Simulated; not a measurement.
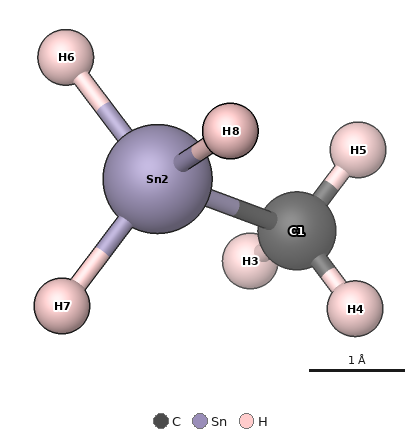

The input geometry (ball-and-stick view, seen at a tilt; atoms are numbered from 1 in the order of the input). Sticks mark near contacts. Bond lengths as drawn: C–H 1.09 Å, C–Sn 2.14 Å and H–Sn 1.71 Å.

Geometry relaxation of CH6Sn

The run: geometry relaxation of CH6Sn. Method and program: wB97X-V/def2-SVP, RKS, core potentials def2-SVP.

The geometry comes from this level: PBE0-D4/def2-TZVP. Figures and captions count atoms from 1; the log counts them from 0 in places.

### Input
```yaml
crystal:
  periodic: [false, false, false]
  atoms:
    - {symbol: C, position_ang: [1.094500, 0.367400, -0.110600]}
    - {symbol: Sn, position_ang: [-0.919400, -0.329100, 0.082100]}
    - {symbol: H, position_ang: [1.300500, 0.627700, -1.148800]}
    - {symbol: H, position_ang: [1.789300, -0.411200, 0.204000]}
    - {symbol: H, position_ang: [1.244600, 1.249200, 0.512300]}
    - {symbol: H, position_ang: [-2.012000, 0.886800, -0.417500]}
    - {symbol: H, position_ang: [-1.156700, -1.716400, -0.887800]}
    - {symbol: H, position_ang: [-1.248700, -0.731500, 1.710400]}
basis:
  gaussian:
    orbitals: def2-SVP
hamiltonian:
  xc: {name: wB97X-V}
relax: {}
```

Launched with:
```bash
dft run job.yaml --threads 1 --pin off --max-ram 3480MiB --events-out events.jsonl --progress --plain --runs-dir runs
```

### The program's output
```
The last accepted step is kept in runs//last_step.txt (removed where the run ends without a failure and the disk answers)
Functional definition: wB97X-V
  name "wB97X-V"
  parameter omega = 0.3/bohr
  parameter cx = 0.167
  parameter cx1 = 0.603
  parameter cx2 = 1.194
  parameter css0 = 0.556
  parameter css1 = -0.257
  parameter cos0 = 1.219
  parameter cos1 = -1.850
  parameter b = 6.0
  parameter c = 0.01
  exchange = spin_sum(e_x_unif_sr(omega)*poly(b97_u_x, 1 - cx, cx1, cx2)) + cx*exact_x_sr(omega) + exact_x_lr(omega)
  correlation = spin_sum(e_c_pw_same_spin*poly(b97_u_same, css0, css1))
      + integral(e_c_pw_opposite_spin*poly(b97_u_opposite, cos0, cos1)) + vv10(b, c)
859 factors; integrals over basis functions are off by at most 3.2e-4 eV
272 factors; integrals over basis functions are off by at most 4.4e-7 eV
mean field evaluation 1: about -6961.8217 eV, gradient 2.8e1 eV
mean field evaluation 2: about -6962.6903 eV, gradient 2.1e1 eV
mean field evaluation 4: about -6963.8201 eV, gradient 3.1e-1 eV
mean field evaluation 8: about -6963.8293 eV, gradient 2.6e-3 eV
mean field -6963.82930026 eV, -255.9160065315 hartree, gradient 6.0e-5 eV, S^2 0.000000; 0 other end points of the search recorded, 0 dependent functions left out
the calculation of the forces begins
reference -6963.82929841 eV, -255.9160064635 hartree; 17, 17 occupied and 53, 53 virtual orbitals, 859 factors
relax step   1: F+E_penalty+E_count = -6963.82930026 eV  Δ(F+E_penalty+E_count) = +0.000e0 eV  max|allowed force component| = 3.494e-1 eV/Å  Δτ_max = 0.0000 Å  (21 SCF iters, accepted)
these checks for a lower state are left out or cut short: starts, cluster_reference, orbital_swaps, neighbouring_geometries, increment
859 factors; integrals over basis functions are off by at most 3.3e-4 eV
272 factors; integrals over basis functions are off by at most 4.4e-7 eV
mean field evaluation 16: about -6963.8355 eV, gradient 5.1e-2 eV
mean field -6963.83550138 eV, -255.9162344184 hartree, gradient 6.1e-5 eV, S^2 0.000000; 0 other end points of the search recorded, 0 dependent functions left out
the calculation of the forces begins
reference -6963.83549953 eV, -255.9162343503 hartree; 17, 17 occupied and 53, 53 virtual orbitals, 859 factors
relax step   2: F+E_penalty+E_count = -6963.83550138 eV  Δ(F+E_penalty+E_count) = -6.201e-3 eV  max|allowed force component| = 1.383e-1 eV/Å  Δτ_max = 0.0107 Å  (25 SCF iters, accepted)
these checks for a lower state are left out or cut short: starts, cluster_reference, orbital_swaps, neighbouring_geometries, increment
859 factors; integrals over basis functions are off by at most 3.4e-4 eV
272 factors; integrals over basis functions are off by at most 4.4e-7 eV
mean field -6963.83600744 eV, -255.9162530158 hartree, gradient 1.5e-5 eV, S^2 0.000000; 0 other end points of the search recorded, 0 dependent functions left out
the calculation of the forces begins
reference -6963.83600559 eV, -255.9162529477 hartree; 17, 17 occupied and 53, 53 virtual orbitals, 859 factors
relax step   3: F+E_penalty+E_count = -6963.83600744 eV  Δ(F+E_penalty+E_count) = -5.061e-4 eV  max|allowed force component| = 8.647e-3 eV/Å  Δτ_max = 0.0027 Å  (22 SCF iters, accepted)
859 factors; integrals over basis functions are off by at most 3.4e-4 eV
272 factors; integrals over basis functions are off by at most 4.4e-7 eV
mean field evaluation 32: about -6963.8360 eV, gradient 7.2e-2 eV
```

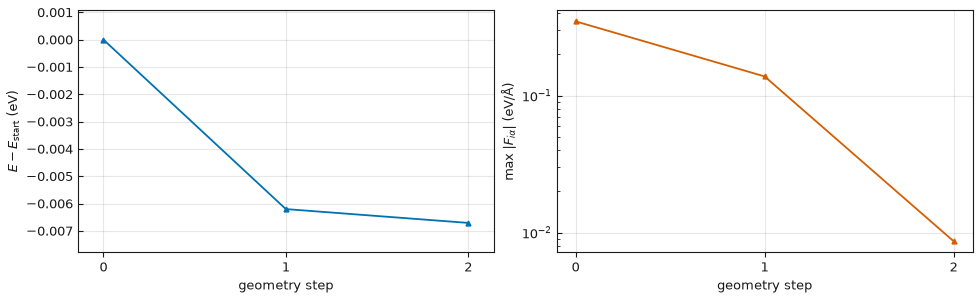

Progress of the relaxation, step by step (the first geometry is step 0 here and step 1 in the log). The largest moves after the best rigid fit, 0.012 Å, are those of H3, H4 and H5. Largest moves by element: H 0.012 Å, Sn 0.007 Å, C 0.001 Å. Among the contacts that change: C1–H3 1.090 → 1.101 Å, C1–Sn2 2.140 → 2.146 Å. The energy falls by 0.007 eV in 2 geometry steps. Largest force component: 0.35 eV/Å at the start, 0.0086 eV/Å at the end. (Atoms are counted from 1 in the order of the input.)

```
mean field -6963.83600744 eV, -255.9162530158 hartree, gradient 1.5e-5 eV, S^2 0.000000; 1 other end points of the search recorded, 0 dependent functions left out
the calculation of the forces begins
reference -6963.83600559 eV, -255.9162529477 hartree; 17, 17 occupied and 53, 53 virtual orbitals, 859 factors
Total energy: -6963.83600559 eV, -255.9162529477 hartree
Atom 0 at     1.093644     0.367127    -0.110511 Å, force    -0.008647    -0.003092     0.000397 eV/Å
Atom 1 at    -0.926427    -0.331519     0.082741 Å, force     0.008517     0.003084    -0.000398 eV/Å
Atom 2 at     1.307485     0.630501    -1.157831 Å, force     0.003739     0.000147     0.005037 eV/Å
Atom 3 at     1.799908    -0.415335     0.207171 Å, force     0.000826     0.005703    -0.002010 eV/Å
Atom 4 at     1.250553     1.258681     0.515977 Å, force     0.003448    -0.003092    -0.003766 eV/Å
Atom 5 at    -2.017931     0.887047    -0.417065 Å, force    -0.005107     0.005627    -0.002225 eV/Å
Atom 6 at    -1.161778    -1.719358    -0.889156 Å, force    -0.001057    -0.006434    -0.004732 eV/Å
Atom 7 at    -1.253354    -0.734246     1.712774 Å, force    -0.001720    -0.001943     0.007696 eV/Å
Dipole moment:     0.136955     0.047371    -0.013153 e Å
```

### Trajectory as extended XYZ (Å, eV, eV/Å), 3 frames, from step=1 to step=3
```
8
Properties=species:S:1:pos:R:3:forces:R:3 step=1 energy=-6963.82930
C     1.0945    0.3674   -0.1106   -0.3277  -0.1110   0.0307
Sn   -0.9194   -0.3291    0.0821   -0.0793  -0.0268   0.0079
H     1.3005    0.6277   -1.1488    0.0953   0.0961  -0.3494
H     1.7893   -0.4112    0.2040    0.2598  -0.2521   0.1036
H     1.2446    1.2492    0.5123    0.0765   0.3029   0.2050
H    -2.0120    0.8868   -0.4175   -0.0175   0.0216  -0.0087
H    -1.1567   -1.7164   -0.8878   -0.0028  -0.0241  -0.0175
H    -1.2487   -0.7315    1.7104   -0.0043  -0.0066   0.0284
8
Properties=species:S:1:pos:R:3:forces:R:3 step=2 energy=-6963.83550
C     1.0959    0.3679   -0.1108   -0.1383  -0.0472   0.0132
Sn   -0.9269   -0.3317    0.0828    0.0185   0.0060  -0.0020
H     1.3084    0.6309   -1.1554    0.0205   0.0233  -0.0906
H     1.7997   -0.4131    0.2057    0.0634  -0.0670   0.0275
H     1.2517    1.2567    0.5148    0.0158   0.0776   0.0537
H    -2.0197    0.8881   -0.4179    0.0131  -0.0144   0.0060
H    -1.1625   -1.7213   -0.8899    0.0029   0.0169   0.0118
H    -1.2545   -0.7345    1.7148    0.0042   0.0048  -0.0196
8
Properties=species:S:1:pos:R:3:forces:R:3 step=3 energy=-6963.83601
C     1.0936    0.3671   -0.1105   -0.0086  -0.0031   0.0004
Sn   -0.9264   -0.3315    0.0827    0.0085   0.0031  -0.0004
H     1.3075    0.6305   -1.1578    0.0037   0.0001   0.0050
H     1.7999   -0.4153    0.2072    0.0008   0.0057  -0.0020
H     1.2506    1.2587    0.5160    0.0034  -0.0031  -0.0038
H    -2.0179    0.8870   -0.4171   -0.0051   0.0056  -0.0022
H    -1.1618   -1.7194   -0.8892   -0.0011  -0.0064  -0.0047
H    -1.2534   -0.7342    1.7128   -0.0017  -0.0019   0.0077
```

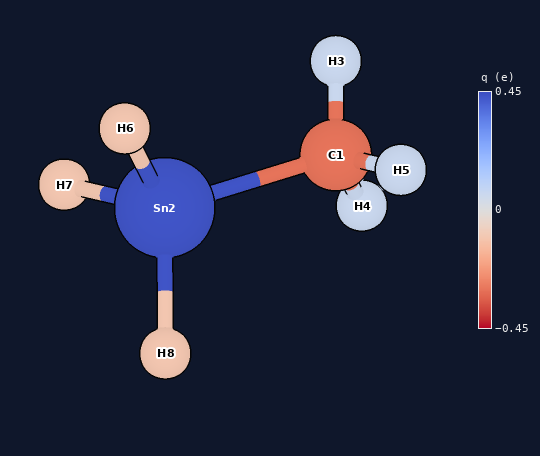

Mulliken charges, as the colour of each atom (ball-and-stick view, seen at a tilt; atoms are numbered from 1 in the order of the input). By element: C −0.30, Sn +0.43 and H −0.10 to +0.06 e.

### Key numbers

```json
{"quantity": "outcome", "value": "converged"}
{"quantity": "total energy", "value": "−255.916253 hartree"}
{"quantity": "basis functions", "value": "70"}
{"quantity": "largest force", "value": "0.009 eV/Å"}
{"quantity": "SCF solution under orbital rotations", "value": "stable"}
{"quantity": "dipole moment", "value": "0.70 D"}
{"quantity": "hardware", "value": "1 thread of Arm Neoverse N1, 24 GiB of memory available, shared host"}
{"quantity": "wall time", "value": "53 s"}
{"quantity": "peak memory", "value": "0.2 GiB"}
```
